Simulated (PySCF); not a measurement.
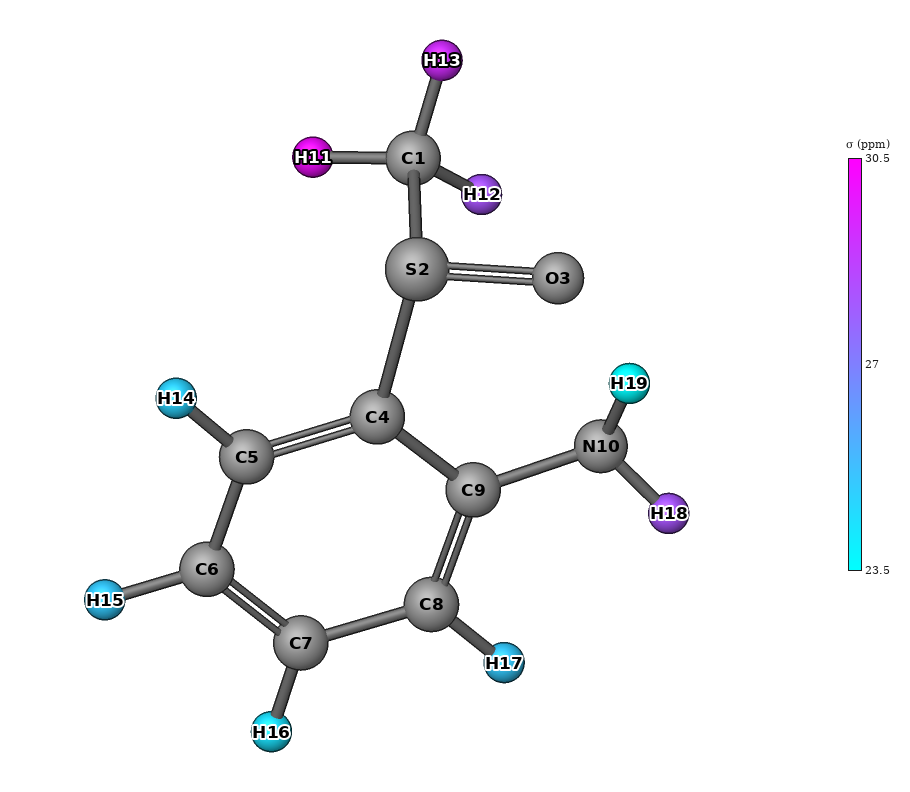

Atoms are coloured by their isotropic NMR shieldings (H only, the others grey). The geometry was computed by an optimisation with GFN2-xTB. No frequency run is at hand to confirm it as a minimum. Properties computed with GIAO PBE0/pcSseg-1 NMR shielding, non-relativistic, gas phase (PySCF 2.14.0).

Which H atom is the most shielded (lowest chemical shift)?

H11 (30.12 ppm).

Which H atom is the least shielded (highest chemical shift)?

H19 (23.58 ppm).

How wide is the range of H shifts?

6.54 ppm.

Give the isotropic NMR shieldings of the H atoms atom by atom.

```
atom  σ (ppm)
 H11    30.12
 H12    28.15
 H13    29.26
 H14    24.73
 H15    24.93
 H16    24.27
 H17    24.93
 H18    28.15
 H19    23.58
```

The PBE0/pcSseg-1 NMR shielding run behind this (19 atoms in its input) took 48 s on one thread (processor not recorded).
